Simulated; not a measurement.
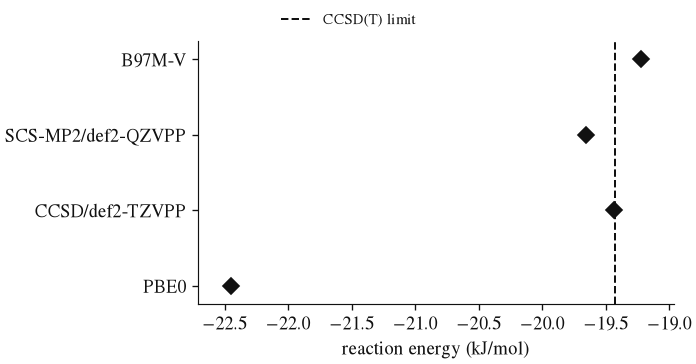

Electronic reaction energy of C₃H₂F₆ (FC(F)(F)CC(F)(F)F) + CH₃F (CF) → C₂H₂F₄ (FCC(F)(F)F) + C₂H₃F₃ (CC(F)(F)F) (SMILES in brackets) at several levels (functionals in def2-TZVPP unless a basis is named), isolated molecules at PBE0-D4 triple-zeta geometries, minima by their frequencies, no zero-point or thermal terms. The line is frozen-core CCSD(T) at the basis limit (MP2 extrapolated from triple and quadruple zeta, plus CCSD(T) less MP2 in a smaller set). No dispersion term is added to PBE0. The distance of SCS-MP2/def2-QZVPP and CCSD/def2-TZVPP to the limit includes basis error.

**Which level comes closest to the line (CCSD(T) limit), and which misses most?**

Closest CCSD/def2-TZVPP (−19.4 kJ/mol), against −19.4 kJ/mol; farthest PBE0 (−22.5 kJ/mol).

**Give the values.**

```tsv
level	kJ/mol	less CCSD(T) limit
B97M-V	−19.2	0.2
SCS-MP2/def2-QZVPP	−19.7	−0.2
CCSD/def2-TZVPP	−19.4	0.0
PBE0	−22.5	−3.0
CCSD(T) limit	−19.4	0.0
```
